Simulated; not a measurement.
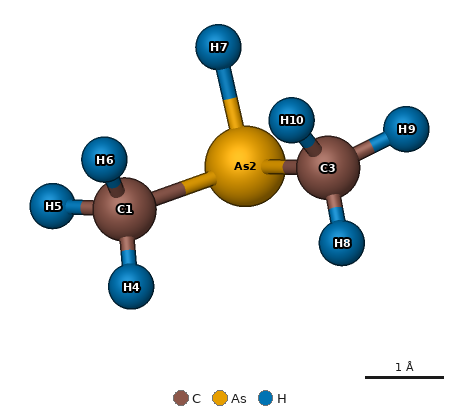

This is the input geometry for a relaxation of C$_{2}$H$_{7}$As (coarse preliminary run). A ball-and-stick model, seen from a free direction.

The start comes from a force field.

Computed with RKS PBE-D4/def2-SVP.

Input file:
```yaml
crystal:
  periodic: [false, false, false]
  atoms:
    - {symbol: C, position_ang: [-0.959900, 0.670700, -0.750800]}
    - {symbol: As, position_ang: [0.494800, -0.537300, -0.996000]}
    - {symbol: C, position_ang: [0.631300, -0.875500, 0.925600]}
    - {symbol: H, position_ang: [-1.832200, 0.166200, -0.433600]}
    - {symbol: H, position_ang: [-1.222000, 1.205000, -1.748500]}
    - {symbol: H, position_ang: [-0.752200, 1.503300, -0.009000]}
    - {symbol: H, position_ang: [1.585300, 0.617200, -0.957000]}
    - {symbol: H, position_ang: [-0.177700, -1.437000, 1.283400]}
    - {symbol: H, position_ang: [1.590000, -1.447100, 1.171200]}
    - {symbol: H, position_ang: [0.725800, 0.083400, 1.517600]}
basis:
  gaussian: {orbitals: def2-SVP}
hamiltonian: {xc: pbe, dispersion: d4}
relax: {f_tol: 0.03, max_steps: 200}
```

> Predict the outcome.

Over 4 accepted moves (5 points after the start) the energy falls by 7.63 kcal/mol. The largest force component goes from 3.3 to 0.0054 eV/Å. The line search rejected the trial step at point 2 of the run, counted from 0. H4 moves most after the best rigid fit: 0.15 Å. Largest moves by element: H 0.15 Å, C 0.11 Å, As 0.05 Å. Some distances before and after: C1–As2 1.907 → 1.991 Å, C3–H8 1.048 → 1.108 Å, C1–H5 1.162 → 1.108 Å, C1–H4 1.056 → 1.108 Å. Among the angles between lasting bonds that change: H9–C3–H10 104.0° → 109.3°, C1–As2–C3 92.1° → 97.1°, H5–C1–H6 105.4° → 109.3°.

History of the run:

```tsv
step	E − E(0), kcal/mol	largest force component, eV/Å	note
0	0.00	3.3450	
1	-6.33	1.1430	
2	-5.06	0.7199	rejected
3	-7.57	0.1295	
4	-7.62	0.0603	
5	-7.63	0.0054
```

The structure at the end:

```xyz
10

C    -1.0170    0.7607   -0.7930
As    0.4842   -0.5374   -0.9504
C     0.7132   -0.8873    0.9960
H    -1.9373    0.2035   -0.5290
H    -1.1793    1.2516   -1.7725
H    -0.8261    1.5327   -0.0230
H     1.5840    0.5465   -1.0156
H    -0.1248   -1.5250    1.3397
H     1.6582   -1.4417    1.1586
H     0.7281    0.0454    1.5920
```

The end point in the same view:

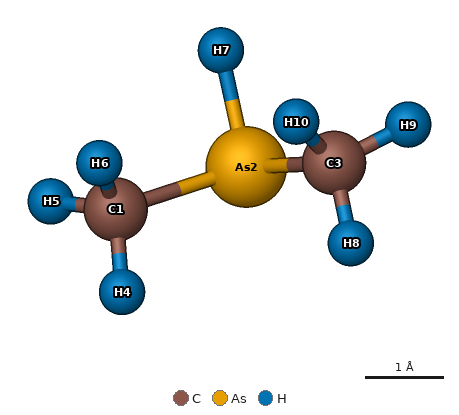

The run behind this (10 atoms in its input) took 11 s on 2 threads (processor not recorded). The program was a development build.
